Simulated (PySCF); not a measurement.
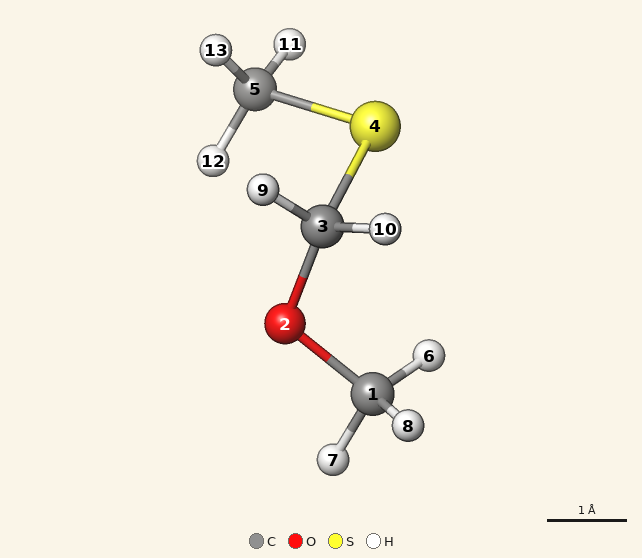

The atoms are numbered. Geometry: a frame of a GFN2-xTB molecular-dynamics simulation, not a minimum.

Which atoms are bonded, and how long are the bonds?

```tsv
bond	length (Å)	order
C1–O2	1.455	single
C1–H6	1.078	single
C1–H7	1.117	single
C1–H8	1.041	single
O2–C3	1.447	single
C3–S4	1.880	single
C3–H9	1.076	single
C3–H10	1.134	single
S4–C5	1.833	single
C5–H11	1.079	single
C5–H12	1.087	single
C5–H13	1.059	single
```

Time and hardware: the PBE0/pcSseg-1 NMR shielding run behind this (13 atoms in its input) took 26 s of wall time on one thread (processor not recorded).
